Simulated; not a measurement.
## KCaF3 (model cell, started as cubic perovskite with Ca in the octahedra): from the cell to its phonons

The cell of KCaF3 (model cell, started as cubic perovskite with Ca in the octahedra) is at rest. What are its phonons? After the zone centre comes a 4×4×4 q mesh on a 8×8×8 k mesh.

Calculated with an electronic-structure code; DFT LDA, scalar-relativistic, plane waves, PAW.

The structure was built from a prototype and need not be the compound's stable phase.

**1. The starting structure**

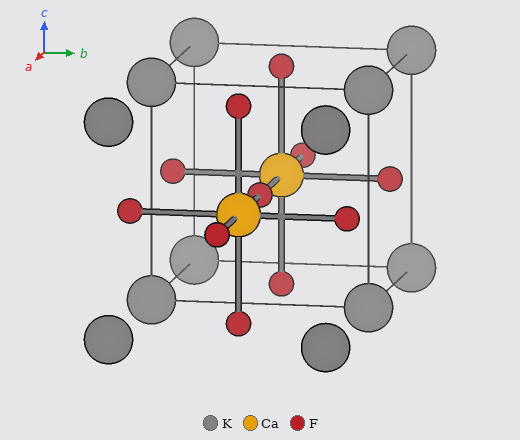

The cell as given, slightly off an axis (potassium grey, calcium orange, fluorine red). 2×1×1 cells are drawn. Some periodic images of atoms are drawn too.

As a file:

```cif
data_structure
_symmetry_space_group_name_H-M 'P 1'
_symmetry_Int_Tables_number 1
_cell_length_a 4.3207
_cell_length_b 4.3207
_cell_length_c 4.3207
_cell_angle_alpha 90.000
_cell_angle_beta 90.000
_cell_angle_gamma 90.000
_cell_volume 80.66
loop_
_atom_site_label
_atom_site_type_symbol
_atom_site_fract_x
_atom_site_fract_y
_atom_site_fract_z
_atom_site_occupancy
K1 K 0.00000 0.00000 0.00000 1
Ca2 Ca 0.50000 0.50000 0.50000 1
F3 F 0.50000 0.50000 0.00000 1
F4 F 0.50000 0.00000 0.50000 1
F5 F 0.00000 0.50000 0.50000 1
```

**2. Modes at Γ**

The cell comes from relaxations at this level that are not shown. The zone centre comes first: it holds the modes that light can see, as far as symmetry allows. The response to a homogeneous field gives the Born charges and the dielectric tensor.

input.yaml

```yaml
crystal:
  lattice:
    - [4.3207109843, 0.0, 0.0]
    - [0.0, 4.3207109843, 0.0]
    - [0.0, 0.0, 4.3207109843]
  atoms:
    - { symbol: K, position: [0.0, 0.0, 0.0] }
    - { symbol: Ca, position: [0.5, 0.5, 0.5] }
    - { symbol: F, position: [0.5, 0.5, 0.0] }
    - { symbol: F, position: [0.5, 0.0, 0.5] }
    - { symbol: F, position: [0.0, 0.5, 0.5] }
kpoints:
  mp_grid: { grid: [8, 8, 8] }
hamiltonian:
  xc: lda
scf:
  occupations: { method: fixed }
output:
  eigenvalues: true
phonons:
  method: dfpt
  dielectric: true
  rigid_motions: translations
```

On the command line:

```console
$ dft run input.yaml --threads 4 --pin off --max-ram 14336MiB --backend cpu --events-out ev --progress --plain --runs-dir out
```

Numbers of over 12 decimals in the logs are rounded to 6 here.

The program printed:

```text
Engine: dft, aarch64-unknown-linux-gnu
Pseudopotentials: kind: paw
Pseudopotential: K, paw, valence charge 9, recommended cutoff 420 eV (normal), K.paw
Pseudopotential: Ca, paw, valence charge 10, recommended cutoff 420 eV (normal), Ca.paw
Pseudopotential: F, paw, valence charge 7, recommended cutoff 420 eV (normal), F.paw
Functional definition: SPW92
  exchange = slater_x
  correlation = pw_c
Crystal: 5 atoms, lattice volume = 80.661 Å³
Basis set: ecut = 420 eV, 1575 PW (Γ), exchange–correlation on 60×60×60 points (8 copies of the dense FFT grid, shifted against one another)
Bands: 25, of which v1, the nominal top of the filled ones, is band 20 counted from 1 (19 counted from 0)
Symmetry: 48 space group operations
k-points: 170 of 512 (irreducible under 2 space group operations, time reversal used)
Non-local potential: K, projectors of the file, l = 0: 3, l = 1: 2, l = 2: 2
Non-local potential: Ca, projectors of the file, l = 0: 3, l = 1: 2, l = 2: 2
Non-local potential: F, projectors of the file, l = 0: 2, l = 1: 2, l = 2: 1
PAW form: soft (Blöchl's): semilocal exchange-correlation on the pseudo side does not see the compensation charge
PAW frozen core: K, regenerated for the run's functional, and the local potential with it (the file was generated under x = pbe(κ = 0.804, μ = 0.219515), c = pbe(β = 0.066725))
PAW frozen core: Ca, regenerated for the run's functional, and the local potential with it (the file was generated under x = pbe(κ = 0.804, μ = 0.219515), c = pbe(β = 0.066725))
PAW frozen core: F, regenerated for the run's functional, and the local potential with it (the file was generated under x = pbe(κ = 0.804, μ = 0.219515), c = pbe(β = 0.066725))
PAW one-centre angular grid: K, 110 points (default); XC on 64 Gauss nodes
PAW one-centre angular grid: Ca, 110 points (default); XC on 64 Gauss nodes
PAW one-centre angular grid: F, 110 points (default); XC on 64 Gauss nodes
Initial density: superposition of atomic densities (neutral atoms: chi_scale 0, normalization atom), corrected by the library's trained network
Initial wavefunctions: pseudopotential atomic-orbital guess
Functional: x = slater, c = lda
SCF iter   1: F=—  HF=-5659.179353 eV  |F-HF|=—  |Δ(HF+E_count)|=         —  Δρ=1.76e-2  dr2=1.82e-1  ethr=1.77e-3  ⟨swp⟩=4.9  Hψ=17131  notcnv=0  defer=366
preconditioner: auto → Resta (q_TF=auto, 2.427 Å⁻¹)  ε∞=3.0  [insulator: Δε(μ)=6.017 eV  Ē_g=18.187 eV  n_scr=18 (ndim 8)  ℏωp=25.5 eV  f_vac=0.081  ε∞_Penn≈3.0]
SCF iter   2: F=—  HF=-5659.130663 eV  |F-HF|=—  |Δ(HF+E_count)|=   4.87e-2  Δρ=5.79e-3  dr2=9.40e-3  ethr=4.55e-4  ⟨swp⟩=2.0  Hψ=8065  notcnv=0  defer=425
SCF iter   3: F=—  HF=-5659.127929 eV  |F-HF|=—  |Δ(HF+E_count)|=   2.73e-3  Δρ=2.15e-3  dr2=2.10e-3  ethr=2.35e-5  ⟨swp⟩=2.1  Hψ=6394  notcnv=0  defer=493
SCF iter   4: F=—  HF=-5659.127329 eV  |F-HF|=—  |Δ(HF+E_count)|=   6.00e-4  Δρ=3.80e-4  dr2=8.16e-5  ethr=5.26e-6  ⟨swp⟩=3.1  Hψ=7419  notcnv=0  defer=501
SCF iter   5: F=—  HF=-5659.127318 eV  |F-HF|=—  |Δ(HF+E_count)|=   1.05e-5  Δρ=4.12e-5  dr2=1.33e-6  ethr=2.04e-7  ⟨swp⟩=2.0  Hψ=7400  notcnv=0  defer=420
SCF iter   6: F=—  HF=-5659.127319 eV  |F-HF|=—  |Δ(HF+E_count)|=   6.01e-7  Δρ=4.62e-6  dr2=2.55e-8  ethr=3.33e-9  ⟨swp⟩=2.3  Hψ=6784  notcnv=0  defer=246
SCF iter   7: F=—  HF=-5659.127319 eV  |F-HF|=—  |Δ(HF+E_count)|=   2.11e-9  Δρ=1.02e-6  dr2=1.53e-9  ethr=6.39e-11  ⟨swp⟩=2.8  Hψ=7615  notcnv=0  defer=246
SCF iter   8: F=-5659.127319 eV  HF=-5659.127319 eV  |F-HF|=1.46e-11  |Δ(HF+E_count)|=  1.85e-10  Δρ=3.27e-7  dr2=5.61e-11  ethr=1.00e-12  ⟨swp⟩=12.6  Hψ=30767  notcnv=0
SCF 1 converged in 8 iterations: F = -5659.127319 eV  dr2 = 5.61e-11
  greatest PAW one-centre occupation: 0.996 electrons in one spin orbital (limit 2), on the Ca atom at site 1 (counted from 0), in its partial waves of l = 0
DFPT response loops at Γ: preconditioner auto → none (the input reference at scf.mixing.eps_inf says where Resta's filter doesn't serve); β = 0.50; Broyden in place of MSR1
SCF converged after 8 iterations
Free energy (F): -5659.127319 eV
Harris-Foulkes:  -5659.127319 eV  (|F-HF|=1.46e-11)
Internal energy: -5659.127319 eV  (E = F + TS)
E sigma→0 (E₀):  -5659.127319 eV
Fermi energy:    1.544477 eV
--- Per-component energies (eV) ---
  E_band       = -338.338130
  E_kinetic    = 1151.599583
  E_local      = -3106.111665  (includes V_loc(G=0)·N_el)
  E_nonlocal   = 309.725915
  E_hartree    = 1122.011225
  E_xc         = -504.815393
  E_vxc        = -639.907539  (∫ρ·V_xc dr)
  E_paw        = -2121.685013  (= ΣΔE_a)
  E_vpaw       = -297.672785  (= ΣTr[D̂ρ^β])
  E_aug_tail   = 0.006043  (compensation charges beyond the density's cutoff)
  E_ewald      = -2510.738434
  E_core_change = 0.880421  (= ΣΔE_core)
  E_smearing   = -0.000000  (= −TS)
  E_closure    = 0.000000  (closes the sum)
  Σ components = -5659.127319   (vs F -5659.127319, Δ=0.00e0)
--- Band table (eV; the first three rows and the last of 170) ---
  k-point 0: bands = [... 16 lower, 1.0821, 1.4414, 1.4414, 1.4414, 7.8552, 10.5978, 10.5978, 10.5978, ... 1 higher]
  k-point 1: bands = [... 16 lower, 1.0569, 1.2526, 1.4280, 1.4280, 8.0789, 10.6541, 10.7237, 10.7237, ... 1 higher]
  k-point 2: bands = [... 16 lower, 0.9689, 0.9977, 1.4003, 1.4003, 8.6751, 10.8053, 11.0047, 11.0535, ... 1 higher]
  k-point 169: bands = [... 16 lower, 0.0520, 1.5445, 1.5445, 1.5445, 11.4399, 11.4399, 11.4399, 12.1453, ... 1 higher]
--- Phonons (Γ-DFPT): 4 representative perturbations + reference, on 170 of 512 k-points (Σ response iterations 12) ---
  k mesh reduced under 2 symmetry operations, with k and −k counted as one. Each operation leaves every solved perturbation unchanged. A smaller set is not considered because the run solves the response to a homogeneous field
  ASR residual: 2.390e-4 → 0.000e0 eV/Å²; symmetrization residual: 8.269e-6 eV/Å²
  ASR residual per site (eV/Å²): 2.39e-4 2.51e-5 1.98e-4 1.98e-4 1.98e-4
  Γ frequencies (cm⁻¹): -65.61 -65.61 -65.61 -14.95 -14.95 -14.95 0.00 0.00 0.00 173.75 173.75 173.75 471.51 471.51 471.51
  ε∞ (high-frequency dielectric tensor):
        2.138433     0.000000     0.000000
        0.000000     2.138433     0.000000
        0.000000     0.000000     2.138433
  softest optical mode at Γ: -65.61 cm⁻¹; the repairs (sum rule, projections) moved no ω² at Γ by more than (2.15 cm⁻¹)²
  Born effective charges Z* (e; rows j = field, columns β = displacement):
    site 0:
         1.18669    0.00000    0.00000
        -0.00000    1.18669    0.00000
         0.00000    0.00000    1.18669
    site 1:
         2.34305    0.00000    0.00000
         0.00000    2.34305    0.00000
         0.00000    0.00000    2.34305
    site 2:
        -0.91124    0.00000    0.00000
        -0.00000   -0.91124    0.00000
         0.00000    0.00000   -1.70726
    site 3:
        -0.91124    0.00000    0.00000
         0.00000   -1.70726    0.00000
         0.00000    0.00000   -0.91124
    site 4:
        -1.70726    0.00000    0.00000
         0.00000   -0.91124    0.00000
         0.00000    0.00000   -0.91124
  Z* charge neutrality: 2.190e-6 e pre-enforcement
  k-mesh period / interband length: 34.6 Å / 0.99 Å = 34.89 at k = (0.0000, 0.0000, 0.0000), direct gap 6.414 eV — 14 or more, which is no proof of convergence
  optical modes at Γ without the LO–TO term, one row a degenerate level:
      ω (cm⁻¹)  modes    IR ((D/Å)²/amu)
        -65.61      3             8.0548
        -14.95      3             0.0000
        173.75      3             2.6762
        471.51      3            17.9111
  optical modes at Γ + LO–TO along q̂ = [1.0000, 0.0000, 0.0000]:
      ω (cm⁻¹)  modes    IR ((D/Å)²/amu)
        -65.61      2             5.3699
        -14.95      3             0.0000
        111.81      1             0.5235
        173.75      2             1.7842
        212.19      1             1.2236
        471.51      2            11.9408
        555.64      1             7.8003
  optical modes at Γ + LO–TO along q̂ = [0.0000, 1.0000, 0.0000]:
      ω (cm⁻¹)  modes    IR ((D/Å)²/amu)
        -65.61      2             5.3699
        -14.95      3             0.0000
        111.81      1             0.5235
        173.75      2             1.7842
        212.19      1             1.2236
        471.51      2            11.9408
        555.64      1             7.8003
  optical modes at Γ + LO–TO along q̂ = [0.0000, 0.0000, 1.0000]:
      ω (cm⁻¹)  modes    IR ((D/Å)²/amu)
        -65.61      2             5.3699
        -14.95      3             0.0000
        111.81      1             0.5235
        173.75      2             1.7842
        212.19      1             1.2236
        471.51      2            11.9408
        555.64      1             7.8003
```

Wall time 54 s (4 threads of Arm Neoverse V1, shared host); peak memory 1.4 GiB.

This step gave:

| Quantity | Value |
| --- | --- |
| gap on the k-mesh | 6.311 eV |
| volume per atom | 16.13 Å³ |
| sum-rule residual before enforcement | 2.39e-4 eV/Å² |
| miss of the charge sum rule | 2.19e-6 e |
| point group | m-3m |
| highest optical mode at the zone centre (no LO-TO term) | 471.5 cm⁻¹ |
| lowest optical zone-centre mode | -65.61 cm⁻¹ |
| mean high-frequency dielectric constant | 2.138 |
| largest Born charge (third of the trace) | 2.343 e |
| top of the zone-centre spectrum with the field | 555.6 cm⁻¹ |

Without the LO-TO term. Patterns of degenerate modes are one choice out of their space. Modes at Γ, with each element's share of the kinetic energy (negative means imaginary):

```tsv
mode	frequency (cm⁻¹)	symmetry	K %	Ca %	F %
1	-65.6	T1u	58	1	41
2	-65.6	T1u	58	1	41
3	-65.6	T1u	58	1	41
4	-14.9	T2u	0	0	100
5	-14.9	T2u	0	0	100
6	-14.9	T2u	0	0	100
7	0.0	acoustic	29	29	42
8	0.0	acoustic	29	29	42
9	0.0	acoustic	29	29	42
10	173.8	T1u	13	42	45
11	173.8	T1u	13	42	45
12	173.8	T1u	13	43	45
13	471.5	T1u	0	28	72
14	471.5	T1u	0	28	72
15	471.5	T1u	0	28	72
```

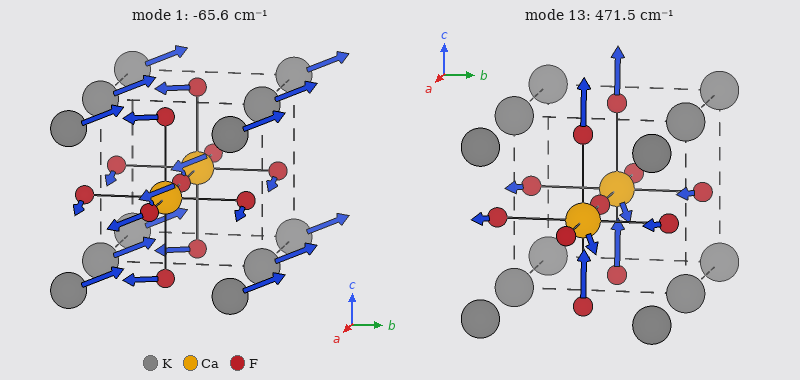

Displacement patterns of modes 1 and 13 at Γ; arrows are exaggerated. 2×1×1 cells are drawn. Some periodic images of atoms are drawn too.

Optical modes at the zone centre, without and with the macroscopic field of the longitudinal modes; each column is sorted by frequency, so a row need not hold one and the same mode. Modes with and without the field, by row:

```tsv
rank among optical modes	no field (cm⁻¹)	q along (1, 0, 0) (cm⁻¹)
1	-65.6	-65.6
2	-65.6	-65.6
3	-65.6	-14.9
4	-14.9	-14.9
5	-14.9	-14.9
6	-14.9	111.8
7	173.8	173.8
8	173.8	173.8
9	173.8	212.2
10	471.5	471.5
11	471.5	471.5
12	471.5	555.6
```

Born charge (rows field, columns displacement) (e), principal values of the symmetric part by kind of site:

```tsv
atom	atoms with these values	low	middle	high	mean
K1	1	1.19	1.19	1.19	1.19
Ca2	1	2.34	2.34	2.34	2.34
F3	3	-1.71	-0.91	-0.91	-1.18
```

In full for F3:

```
-0.91  0.00  0.00
 0.00 -0.91  0.00
 0.00  0.00 -1.71
```

High-frequency dielectric tensor:

```
2.14 0.00 0.00
0.00 2.14 0.00
0.00 0.00 2.14
```

Transverse modes; imaginary modes are left out. Lines of the infrared spectrum (strongest = 100):

```tsv
position (cm⁻¹)	label	relative intensity
174	T1u	15
472	T1u	100
```

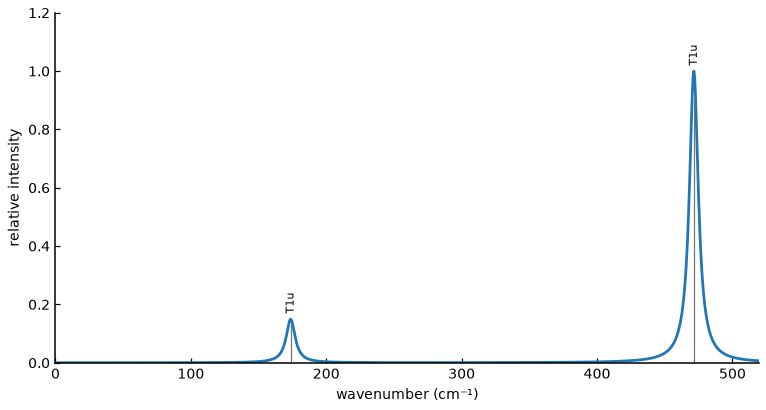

The infrared spectrum, broadened with Lorentzians of width 8 cm⁻¹; bars mark the lines.

Before it was imposed, the acoustic sum rule was missed by 2.4e-4 eV/Å² and the charge sum rule by 2.2e-6 e. Small misses are needed for a sound result but don't prove that mesh and cutoff are converged. The lowest optical mode is imaginary, 65.6i cm⁻¹, so the energy falls along it.

[end of part 1 of 2]

[Logs are printed without paths, hosts, clocks, repeated set-up lines and the standing remarks that a program may print on its own settings, such as how far it seeks lower states.]

[Hosts, paths, dates, database ids (printed as entryN), source tags and the programs' standing remarks are cut or masked in the printed files.]
